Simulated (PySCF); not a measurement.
**C$_{7}$H$_{15}$OPSi: a changed input and its effect**

System: C$_{7}$H$_{15}$OPSi.
Method of run 1: GIAO PBE0/pcSseg-1 NMR shielding, non-relativistic, IEF-PCM dichloromethane (PySCF 2.14.0).

The geometry comes from this level: PBE0-D3(BJ)/def2-SVP. Text and figures count atoms from 1; the logs count them from 0 in places.

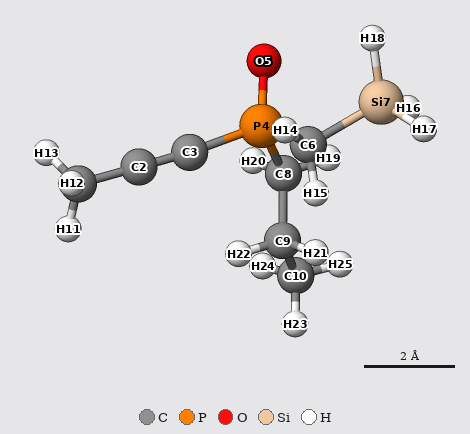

Figure 1. The structure (ball-and-stick view, seen at a tilt; atoms are numbered from 1 in the order of the input).

**Input file, run 1**
```
{"job": {"kind": "nmr", "xc": "PBE0", "basis": "pcSseg-1", "solvent": "dichloromethane", "pop": true}, "charge": 0, "multiplicity": 1}
C     -2.582861    -2.781676     0.584510
C     -1.852805    -1.600699     0.167118
C     -1.246900    -0.607003    -0.188442
P     -0.424407     0.828838    -0.820128
O     -0.888073     1.269282    -2.174083
C     -0.682324     2.108284     0.438516
Si    -0.261282     3.815385    -0.276482
C      1.335889     0.370911    -0.784127
C      1.917062    -0.091810     0.544135
C      3.353024    -0.577461     0.415202
H     -1.933760    -3.470214     1.146767
H     -3.432909    -2.509720     1.229213
H     -2.979489    -3.321733    -0.289169
H     -1.753495     2.102197     0.697549
H     -0.114502     1.894932     1.357743
H      1.067547     3.778251    -0.957014
H     -0.174867     4.786969     0.858382
H     -1.312191     4.269769    -1.225343
H      1.873743     1.246967    -1.185596
H      1.419311    -0.416072    -1.553480
H      1.875040     0.733800     1.274833
H      1.285803    -0.897131     0.956839
H      3.756496    -0.901738     1.386184
H      3.422198    -1.429980    -0.278812
H      4.009949     0.217067     0.027159
```

The first line tells a small driver script what to run in PySCF; the rest is the geometry in Å.

Command:
```bash
OMP_NUM_THREADS=1 python <driver script> task.json out
```

Hardware: 1 CPU thread, shared host.

**Output (run 1)**
```
coarse grid: 21240 points
cycle   1  E = -980.8397633385  dE =  1.068e+00  |g| = 9.575e-01  |ddm| = 4.827e+00
cycle   2  E = -980.4598704045  dE =  3.799e-01  |g| = 1.672e+00  |ddm| = 3.977e+00
cycle   3  E = -981.0080332499  dE = -5.482e-01  |g| = 2.449e-01  |ddm| = 3.228e+00
cycle   4  E = -981.0208133757  dE = -1.278e-02  |g| = 6.614e-02  |ddm| = 3.050e-01
cycle   5  E = -981.0214546930  dE = -6.413e-04  |g| = 4.219e-02  |ddm| = 7.192e-02
cycle   6  E = -981.0218858874  dE = -4.312e-04  |g| = 7.771e-03  |ddm| = 3.485e-02
cycle   7  E = -981.0218998077  dE = -1.392e-05  |g| = 2.096e-03  |ddm| = 8.855e-03
cycle   8  E = -981.0219009276  dE = -1.120e-06  |g| = 3.476e-04  |ddm| = 2.728e-03
final grid: 194096 points
cycle   9  E = -981.0936838591  dE = -3.319e-05  |g| = 1.140e-02  |ddm| = 4.264e-02
cycle  10  E = -981.0936505093  dE =  3.335e-05  |g| = 1.722e-02  |ddm| = 2.972e-02
cycle  11  E = -981.0937126016  dE = -6.209e-05  |g| = 2.626e-03  |ddm| = 2.100e-02
cycle  12  E = -981.0937139107  dE = -1.309e-06  |g| = 1.897e-04  |ddm| = 2.832e-03
cycle  13  E = -981.0937139152  dE = -4.459e-09  |g| = 1.339e-04  |ddm| = 3.144e-04
cycle  14  E = -981.0937139188  dE = -3.641e-09  |g| = 5.636e-05  |ddm| = 1.462e-04
cycle  15  E = -981.0937139195  dE = -7.362e-10  |g| = 1.343e-05  |ddm| = 5.038e-05
converged SCF energy = -981.0937139195

GIAO shielding tensors (ppm)
atom      isotropic    diamagn.    paramagn.     s11        s22        s33       span
  0 C      179.865     254.701     -74.836    170.591    170.841    198.164     27.573
  1 C       73.199     272.783    -199.584    -14.806     -8.259    242.662    257.467
  2 C      104.567     274.309    -169.742     15.015     20.095    278.591    263.576
  3 P      312.421     966.639    -654.217    227.406    258.355    451.503    224.097
  4 O      230.146     392.725    -162.579    151.392    240.036    299.010    147.618
  5 C      172.328     262.166     -89.838    150.440    171.386    195.158     44.718
  6 Si     425.543     877.940    -452.396    403.632    415.102    457.896     54.264
  7 C      149.003     261.674    -112.671    121.192    148.520    177.298     56.106
  8 C      165.133     250.844     -85.711    156.794    166.235    172.370     15.576
  9 C      167.923     244.566     -76.643    156.020    160.794    186.956     30.936
 10 H       29.124      30.738      -1.614     23.848     27.625     35.900     12.052
 11 H       29.059      27.702       1.357     23.892     27.204     36.082     12.189
 12 H       29.006      27.146       1.860     23.974     26.969     36.075     12.101
 13 H       29.620      31.742      -2.123     24.769     29.014     35.076     10.307
 14 H       29.902      35.039      -5.137     25.107     29.431     35.167     10.060
 15 H       27.349      28.155      -0.806     23.230     27.330     31.485      8.255
 16 H       27.396      26.683       0.714     24.027     24.935     33.228      9.201
 17 H       27.331      27.087       0.244     23.459     25.680     32.853      9.394
 18 H       29.408      34.819      -5.411     25.529     29.401     33.295      7.765
 19 H       29.750      35.387      -5.638     26.145     29.406     33.698      7.553
 20 H       30.189      34.155      -3.966     24.465     31.384     34.718     10.253
 21 H       29.918      35.619      -5.701     24.038     30.817     34.900     10.862
 22 H       29.966      27.522       2.444     25.208     27.068     37.622     12.414
 23 H       30.317      29.033       1.284     25.888     28.534     36.530     10.642
 24 H       30.263      27.851       2.411     25.700     28.596     36.491     10.791
```

For run 2 the input was changed thus:
```diff
-"solvent": "dichloromethane"
-"pop": true
+"solvent": "water"
+"pop": false
```

What does this change do to the results?

The total energy of run 2 is 1.8 kcal/mol lower: the change of the electrostatic solvation energy at this fixed geometry, without cavity or dispersion terms. The dipole moment goes from 6.54 to 6.85 D. Of all shieldings, the largest change is that of O5, by +3.3 ppm. The number of SCF iterations is the same.

**Output (run 2)**
```
coarse grid: 21240 points
cycle   1  E = -980.8449012576  dE =  1.063e+00  |g| = 9.547e-01  |ddm| = 4.827e+00
cycle   2  E = -980.4923488467  dE =  3.526e-01  |g| = 1.634e+00  |ddm| = 3.840e+00
cycle   3  E = -981.0119776194  dE = -5.196e-01  |g| = 2.362e-01  |ddm| = 3.087e+00
cycle   4  E = -981.0237799345  dE = -1.180e-02  |g| = 6.321e-02  |ddm| = 2.889e-01
cycle   5  E = -981.0243773643  dE = -5.974e-04  |g| = 3.964e-02  |ddm| = 6.828e-02
cycle   6  E = -981.0247575356  dE = -3.802e-04  |g| = 7.395e-03  |ddm| = 3.287e-02
cycle   7  E = -981.0247701929  dE = -1.266e-05  |g| = 1.944e-03  |ddm| = 8.321e-03
cycle   8  E = -981.0247711563  dE = -9.633e-07  |g| = 3.284e-04  |ddm| = 2.494e-03
final grid: 194096 points
cycle   9  E = -981.0965483465  dE = -3.342e-05  |g| = 1.135e-02  |ddm| = 4.264e-02
cycle  10  E = -981.0965167877  dE =  3.156e-05  |g| = 1.695e-02  |ddm| = 2.919e-02
cycle  11  E = -981.0965769239  dE = -6.014e-05  |g| = 2.545e-03  |ddm| = 2.041e-02
cycle  12  E = -981.0965781503  dE = -1.226e-06  |g| = 1.830e-04  |ddm| = 2.720e-03
cycle  13  E = -981.0965781545  dE = -4.175e-09  |g| = 1.276e-04  |ddm| = 3.008e-04
cycle  14  E = -981.0965781578  dE = -3.334e-09  |g| = 5.321e-05  |ddm| = 1.395e-04
cycle  15  E = -981.0965781585  dE = -6.512e-10  |g| = 1.331e-05  |ddm| = 4.752e-05
converged SCF energy = -981.0965781585

GIAO shielding tensors (ppm)
atom      isotropic    diamagn.    paramagn.     s11        s22        s33       span
  0 C      179.949     254.818     -74.868    170.567    170.794    198.487     27.920
  1 C       72.231     272.804    -200.574    -16.178     -9.654    242.523    258.701
  2 C      105.017     274.337    -169.320     15.630     20.741    278.682    263.052
  3 P      310.834     966.779    -655.946    226.623    258.901    446.978    220.355
  4 O      233.475     393.185    -159.710    156.986    242.222    301.217    144.231
  5 C      172.336     262.084     -89.748    150.348    171.421    195.238     44.891
  6 Si     425.364     877.932    -452.567    403.330    414.776    457.987     54.657
  7 C      149.075     261.738    -112.662    120.973    148.844    177.410     56.437
  8 C      165.272     250.816     -85.544    156.836    166.442    172.538     15.702
  9 C      168.062     244.632     -76.570    156.152    160.923    187.111     30.959
 10 H       29.068      30.691      -1.623     23.786     27.542     35.876     12.090
 11 H       29.017      27.650       1.368     23.842     27.142     36.068     12.225
 12 H       28.987      27.102       1.885     23.950     26.938     36.073     12.123
 13 H       29.579      31.665      -2.086     24.706     28.970     35.062     10.355
 14 H       29.792      34.897      -5.105     24.962     29.282     35.133     10.171
 15 H       27.338      28.159      -0.821     23.224     27.317     31.474      8.250
 16 H       27.374      26.658       0.717     23.995     24.905     33.223      9.228
 17 H       27.392      27.160       0.232     23.532     25.743     32.900      9.367
 18 H       29.382      34.767      -5.384     25.476     29.386     33.285      7.810
 19 H       29.751      35.384      -5.633     26.129     29.424     33.701      7.572
 20 H       30.116      34.075      -3.959     24.360     31.307     34.679     10.319
 21 H       29.919      35.621      -5.702     24.013     30.840     34.904     10.891
 22 H       29.956      27.517       2.439     25.192     27.051     37.624     12.432
 23 H       30.320      29.047       1.273     25.881     28.544     36.535     10.654
 24 H       30.255      27.841       2.414     25.681     28.593     36.492     10.811
```

**The two runs side by side**

| quantity | run 1 | run 2 |
| --- | --- | --- |
| outcome | converged | converged |
| total energy (hartree) | −981.093714 | −981.096578 |
| HOMO (eV) | −7.72 | −7.77 |
| LUMO (eV) | −0.10 | −0.12 |
| dipole moment (D) | 6.54 | 6.85 |
| shielding of C2 (ppm) | 73.2 | 72.2 |
| shielding of C3 (ppm) | 104.6 | 105.0 |
| shielding of P4 (ppm) | 312.4 | 310.8 |
| shielding of O5 (ppm) | 230.1 | 233.5 |
| shielding of Si7 (ppm) | 425.5 | 425.4 |
| shielding of C9 (ppm) | 165.1 | 165.3 |
| shielding of C10 (ppm) | 167.9 | 168.1 |
| SCF iterations | 15 | 15 |
| basis functions | 259 | 259 |
| wall time (shared host) | 2.1 min | 2.3 min |

Hardware used for the timed runs behind this: one thread of Intel Xeon Platinum 8259CL. The machines were shared with other jobs.
